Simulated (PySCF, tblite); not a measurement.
# Si₂₄H₃₄: electronic excitations, NMR shifts, part 2 of 2

tblite 0.8.0 and PySCF 2.14.0. Atoms count from 0.

## 4. NMR shifts: GIAO KT3/pcSseg-1

The job: settings as JSON, then the geometry in Å.

```
{"job": {"kind": "nmr", "xc": "KT3", "basis": "pcSseg-1", "pop": false}, "charge": 0, "multiplicity": 1}
Si    -3.413680    -0.584084    -2.129606
Si    -3.410485    -0.660891     3.439293
Si    -3.408995    -3.439847     0.661854
Si    -0.733467    -0.673891     0.674949
Si    -2.188370    -1.976785    -0.680362
Si    -4.571082    -2.348152     2.348047
Si    -0.655289     2.032583    -2.032493
Si    -1.942218     0.677631    -3.433297
Si    -3.414309     2.129829     0.583212
Si    -1.942551     3.433444    -0.678923
Si    -2.188999     0.680853     1.976847
Si    -4.739761     0.868084    -0.868344
Si     2.188567    -0.679912    -1.976705
Si     1.942454    -0.677081     3.434404
Si     1.943077    -3.433214     0.679102
Si     4.741396    -0.867043     0.868763
Si     3.414666    -2.129433    -0.582981
Si     0.655341    -2.031308     2.032765
Si     4.572276     2.348685    -2.348468
Si     3.410050     0.661706    -3.440412
Si     2.188977     1.977771     0.680479
Si     3.410562     3.440858    -0.662051
Si     3.414796     0.584523     2.130085
Si     0.732841     0.675117    -0.674497
H     -4.280676    -1.412108    -2.993251
H     -2.473360    -1.268383     4.398388
H     -4.302090     0.130654     4.300539
H     -2.471316    -4.397634     1.270630
H     -4.299737    -4.302127    -0.129661
H     -1.265044    -2.758508    -1.529770
H     -5.147535    -3.304133     3.304185
H     -5.765773    -1.739886     1.738573
H      0.259099     2.856162    -2.856326
H     -1.038689    -0.196554    -4.191436
H     -2.635677     1.433136    -4.487323
H     -4.282011     2.993661     1.410564
H     -2.636105     4.487288    -1.434441
H     -1.039824     4.191827     0.195704
H     -1.266617     1.531082     2.758596
H     -5.780393     0.135564    -0.136351
H     -5.521522     1.747176    -1.748652
H      1.266203    -1.530764    -2.757871
H      2.636452    -1.432946     4.488162
H      1.039040     0.198204     4.191789
H      2.637483    -4.486211     1.435549
H      1.039882    -4.191388    -0.195600
H      5.522582    -1.747227     1.748975
H      5.781288    -0.134176     0.135461
H      4.282464    -2.993316    -1.410663
H     -0.258899    -2.855295     2.856686
H      5.147530     3.304973    -3.305405
H      5.766910     1.739144    -1.739644
H      4.301448    -0.130492    -4.302063
H      2.471230     1.269816    -4.398074
H      1.266158     2.759612     1.530584
H      2.472178     4.398578    -1.270179
H      4.302156     4.302031     0.130019
H      4.282005     1.412332     2.994093
```

With the program's defaults for keys left out, this is: GIAO KT3/pcSseg-1 NMR shielding, non-relativistic, gas phase.

The program printed:

```text
start: PBE on a coarse grid of 56491 points
cycle   1  E = -6964.5345902324  dE =  1.057e+00  |g| = 4.111e-01  |ddm| = 7.838e+00
cycle   2  E = -6964.5489869087  dE = -1.440e-02  |g| = 3.215e-01  |ddm| = 1.132e+00
cycle   3  E = -6964.5663014148  dE = -1.731e-02  |g| = 2.012e-01  |ddm| = 1.048e+00
cycle   4  E = -6964.5818032898  dE = -1.550e-02  |g| = 4.308e-02  |ddm| = 5.290e-01
cycle   5  E = -6964.5823848901  dE = -5.816e-04  |g| = 2.007e-02  |ddm| = 1.403e-01
cycle   6  E = -6964.5825332316  dE = -1.483e-04  |g| = 6.857e-03  |ddm| = 5.476e-02
final grid: 420593 points
cycle   7  E = -7024.0557857917  dE = -1.301e-01  |g| = 5.889e-01  |ddm| = 1.561e+00
cycle   8  E = -7024.0692547396  dE = -1.347e-02  |g| = 2.758e-01  |ddm| = 7.599e-01
cycle   9  E = -7024.0737760688  dE = -4.521e-03  |g| = 4.399e-02  |ddm| = 3.270e-01
cycle  10  E = -7024.0745131014  dE = -7.370e-04  |g| = 1.202e-02  |ddm| = 1.146e-01
cycle  11  E = -7024.0745644501  dE = -5.135e-05  |g| = 4.497e-03  |ddm| = 3.535e-02
cycle  12  E = -7024.0745735633  dE = -9.113e-06  |g| = 1.005e-03  |ddm| = 1.287e-02
cycle  13  E = -7024.0745720713  dE =  1.492e-06  |g| = 4.171e-04  |ddm| = 2.979e-03
cycle  14  E = -7024.0745726217  dE = -5.504e-07  |g| = 1.030e-04  |ddm| = 1.080e-03
cycle  15  E = -7024.0745732188  dE = -5.971e-07  |g| = 2.120e-05  |ddm| = 2.896e-04
converged SCF energy = -7024.0745732188

GIAO shielding tensors (ppm)
atom      isotropic    diamagn.    paramagn.     s11        s22        s33       span
  0 Si     475.794     884.558    -408.764    463.657    477.483    486.243     22.586
  1 Si     471.650     884.592    -412.943    453.792    467.657    493.500     39.708
  2 Si     471.600     884.593    -412.993    453.768    467.604    493.429     39.661
  3 Si     454.860     883.040    -428.181    416.984    454.914    492.681     75.697
  4 Si     468.263     885.401    -417.138    444.781    471.084    488.924     44.143
  5 Si     478.973     883.404    -404.431    465.389    482.814    488.716     23.327
  6 Si     471.780     884.945    -413.165    459.082    474.216    482.043     22.962
  7 Si     466.191     884.488    -418.297    444.433    462.869    491.272     46.840
  8 Si     475.776     884.555    -408.780    463.569    477.534    486.223     22.654
  9 Si     466.215     884.489    -418.274    444.436    462.912    491.297     46.861
 10 Si     468.265     885.399    -417.134    444.745    471.114    488.937     44.192
 11 Si     468.347     884.547    -416.201    449.444    470.589    485.007     35.562
 12 Si     468.063     885.399    -417.336    444.400    470.967    488.823     44.422
 13 Si     466.062     884.488    -418.427    444.410    462.719    491.057     46.647
 14 Si     466.081     884.490    -418.409    444.462    462.715    491.067     46.604
 15 Si     468.168     884.556    -416.388    449.427    470.412    484.664     35.237
 16 Si     475.575     884.557    -408.982    463.387    477.388    485.950     22.563
 17 Si     471.677     884.940    -413.263    458.885    474.167    481.978     23.093
 18 Si     478.789     883.403    -404.614    465.402    482.534    488.431     23.028
 19 Si     471.434     884.595    -413.161    453.664    467.511    493.126     39.463
 20 Si     468.074     885.398    -417.324    444.454    470.934    488.835     44.380
 21 Si     471.477     884.597    -413.120    453.727    467.521    493.182     39.455
 22 Si     475.621     884.560    -408.939    463.439    477.459    485.965     22.526
 23 Si     454.782     883.041    -428.259    416.852    454.844    492.651     75.799
 24 H       27.781      31.925      -4.145     23.382     24.394     35.567     12.185
 25 H       27.932      31.793      -3.860     23.499     27.475     32.823      9.324
 26 H       28.038      30.303      -2.264     23.721     25.021     35.373     11.653
 27 H       27.931      31.795      -3.864     23.498     27.477     32.818      9.321
 28 H       28.037      30.304      -2.267     23.720     25.019     35.372     11.652
 29 H       27.321      33.571      -6.250     23.998     26.110     31.854      7.856
 30 H       28.138      28.521      -0.383     23.676     24.659     36.080     12.403
 31 H       28.157      31.370      -3.214     24.240     27.290     32.940      8.699
 32 H       27.680      34.243      -6.562     22.673     26.651     33.718     11.045
 33 H       27.686      32.392      -4.706     23.655     27.062     32.340      8.685
 34 H       27.860      31.725      -3.865     23.555     24.735     35.291     11.735
 35 H       27.779      31.923      -4.143     23.382     24.391     35.564     12.182
 36 H       27.861      31.726      -3.865     23.556     24.735     35.293     11.738
 37 H       27.687      32.394      -4.706     23.658     27.062     32.342      8.685
 38 H       27.322      33.569      -6.247     23.999     26.111     31.856      7.857
 39 H       27.835      32.911      -5.076     23.391     26.587     33.528     10.137
 40 H       27.966      31.443      -3.477     24.154     24.635     35.109     10.955
 41 H       27.319      33.572      -6.254     23.998     26.111     31.847      7.848
 42 H       27.856      31.724      -3.869     23.552     24.732     35.283     11.731
 43 H       27.682      32.391      -4.709     23.654     27.060     32.332      8.678
 44 H       27.856      31.726      -3.870     23.553     24.732     35.284     11.731
 45 H       27.682      32.392      -4.710     23.654     27.059     32.334      8.680
 46 H       27.960      31.444      -3.484     24.151     24.630     35.098     10.947
 47 H       27.829      32.916      -5.087     23.385     26.586     33.516     10.131
 48 H       27.774      31.921      -4.148     23.381     24.389     35.552     12.172
 49 H       27.677      34.237      -6.559     22.672     26.650     33.709     11.037
 50 H       28.132      28.515      -0.384     23.672     24.656     36.066     12.394
 51 H       28.152      31.369      -3.217     24.236     27.286     32.934      8.698
 52 H       28.030      30.303      -2.273     23.716     25.016     35.359     11.644
 53 H       27.924      31.793      -3.869     23.490     27.475     32.807      9.318
 54 H       27.318      33.568      -6.250     23.996     26.110     31.847      7.851
 55 H       27.928      31.796      -3.868     23.494     27.475     32.814      9.320
 56 H       28.032      30.305      -2.272     23.717     25.018     35.362     11.645
 57 H       27.776      31.924      -4.147     23.383     24.390     35.556     12.173
```

Run time: 67 s. Hardware: 4 threads of Arm Neoverse N1, shared host; peak memory 2.2 GiB.

The references, computed at this level on geometries of the same kind, shield at (ppm): ¹H TMS 31.76, ²⁹Si TMS 361.7. Their shielding less the atom's gives the shift. The references are single molecules in the gas phase. Atoms listed in one row are averaged.

```
                atoms                           environment  σ (ppm)  δ (ppm)
   H29, H38, H41, H54  hydrogen on a silicon bonded to 3 Si    27.32     4.44
             H32, H49  hydrogen on a silicon bonded to 3 Si    27.68     4.08
   H33, H37, H43, H45  hydrogen on a silicon bonded to 2 Si    27.68     4.08
   H24, H35, H48, H57  hydrogen on a silicon bonded to 3 Si    27.78     3.98
             H39, H47  hydrogen on a silicon bonded to 2 Si    27.83     3.93
   H34, H36, H42, H44  hydrogen on a silicon bonded to 2 Si    27.86     3.90
   H25, H27, H53, H55  hydrogen on a silicon bonded to 2 Si    27.93     3.83
             H40, H46  hydrogen on a silicon bonded to 2 Si    27.96     3.80
   H26, H28, H52, H56  hydrogen on a silicon bonded to 2 Si    28.03     3.73
             H30, H50  hydrogen on a silicon bonded to 2 Si    28.13     3.63
             H31, H51  hydrogen on a silicon bonded to 2 Si    28.15     3.61
            Si3, Si23                silicon bonded to 4 Si    454.8    -93.2
 Si7, Si9, Si13, Si14           silicon bonded to 2 Si, 2 H    466.1   -104.5
Si4, Si10, Si12, Si20             silicon bonded to 3 Si, H    468.2   -106.5
           Si11, Si15           silicon bonded to 2 Si, 2 H    468.3   -106.6
 Si1, Si2, Si19, Si21           silicon bonded to 2 Si, 2 H    471.5   -109.9
            Si6, Si17             silicon bonded to 3 Si, H    471.7   -110.1
 Si0, Si8, Si16, Si22             silicon bonded to 3 Si, H    475.7   -114.0
            Si5, Si18           silicon bonded to 2 Si, 2 H    478.9   -117.2
```

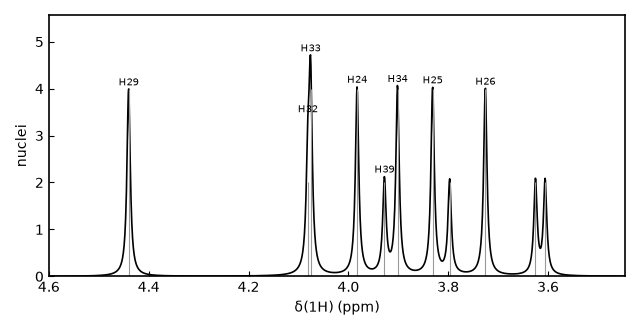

¹H lines at the computed shifts, without couplings. Lines are broadened to a width of 0.01 ppm (Lorentzian).

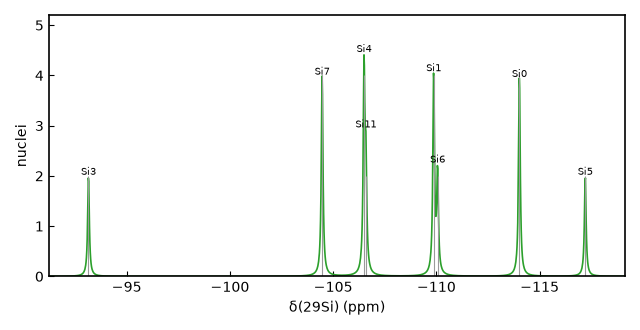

²⁹Si lines at the computed shifts, without couplings. Lines are broadened to a width of 0.10 ppm (Lorentzian).

Ring of atoms Si0, Si3, Si4, Si6, Si7, Si23: NICS(0) -2.1, NICS(1) -1.6, NICS(1)zz 2.9 ppm (means of both faces).

Ring of atoms Si0, Si3, Si4, Si8, Si10, Si11: NICS(0) -2.0, NICS(1) -1.7, NICS(1)zz 0.5 ppm (means of both faces).

Ring of atoms Si0, Si6, Si7, Si8, Si9, Si11: NICS(0) -1.8, NICS(1) -1.6, NICS(1)zz 1.5 ppm (means of both faces).

## 5. Summary of results

The summary covers parts 1 to 2.

| quantity | value |
| --- | --- |
| lowest singlet (PBE0/6-31G*) | 4.73 eV (262 nm), f = 0.000 |
| brightest single state of those computed | state 4, 4.79 eV, f = 0.060 |
| lowest triplet | 4.37 eV |
| ¹H shifts against TMS (KT3/pcSseg-1, means over atoms taken as alike) | 4.44, 4.08, 4.08, 3.98, 3.93, 3.90, 3.83, 3.80, 3.73, 3.63, 3.61 ppm |
| ²⁹Si shifts against TMS (KT3/pcSseg-1, means over atoms taken as alike) | -93.2, -104.5, -106.5, -106.6, -109.9, -110.1, -114.0, -117.2 ppm |

The lowest singlet, at 4.73 eV, is HOMO→LUMO 0.97 and is dark; of the 6 states computed, the strongest absorption comes from state 4 at 4.79 eV. The lowest triplet lies 0.36 eV below the lowest singlet (triplets in Tamm-Dancoff, singlets in full TDDFT). At KT3/pcSseg-1: The widest tensor belongs to Si3, Si23: span 76 ppm, with a paramagnetic part of -428 ppm.
